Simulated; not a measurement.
# Bands of SnSeS along high-symmetry lines

A single layer of SnSeS with a hexagonal cell, 3.1 Å from its lowest to its highest nuclei, with a = 3.748 Å in the plane. The plot shows bands computed with PBE (a plane-wave cutoff of 420 eV and 6 × 6 × 1 k-points). Dots are the computed points. Zero is the top of the valence band.

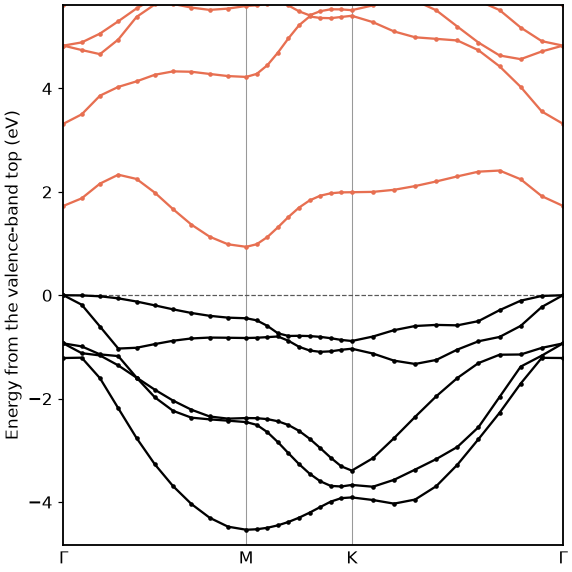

Along this path the valence-band top lies at Γ and the conduction-band bottom at M. That makes an indirect gap of 0.94 eV. Vertical transitions start at 1.38 eV, at M. The top valence bands (5 of them) reach down to −4.5 eV. PBE as a rule gives too small a gap, so the measured one is probably larger. Spin–orbit coupling is left out.

Cost of the run (SCF and bands, PBE, SnSeS, 3 atoms, k-mesh 6×6×1, cutoff 420 eV): 4.4 s of wall time on 4 threads of Arm Neoverse V2, shared host.
